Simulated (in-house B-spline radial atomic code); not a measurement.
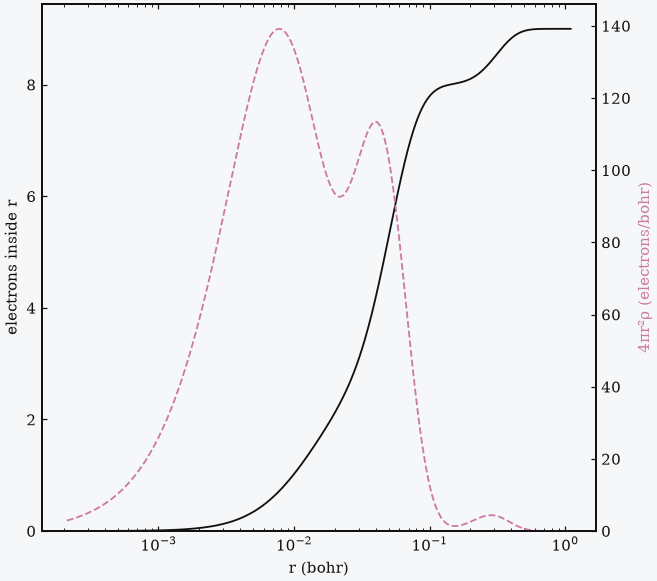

The americium ion Am⁸⁶⁺ in the configuration [He] 2s2 2p4 5g1 (open shells shared over both j by 2j + 1). Computed with an in-house B-spline radial code: Dirac-Hartree-Fock, average of configuration, Fermi nucleus, basis-set limit.

```
Z = 95
electrons = 9.0
configuration = [He] 2s2 2p4 5g1
hamiltonian = dirac
method = hf
spin_polarised = False
nucleus = fermi
rms_radius = 5.9048
mass_number = 243
atomic_mass = 243.061379889
speed_of_light = 137.035999084
```

The plot shows the number of electrons inside radius r (solid) and the radial density 4πr²ρ (dashed).

### Read the plot.

The count levels off at 9 electrons. Half of them lie within 0.0428 bohr, 90 % within 0.199 bohr and 99 % within 0.446 bohr. The radial density has minima at 0.022 and 0.15 bohr, where the count stands at 2.3 and 8.0; these part the shells that the density resolves.

Run time: the calculation behind this took 0.37 s of wall time on one thread (processor not recorded).
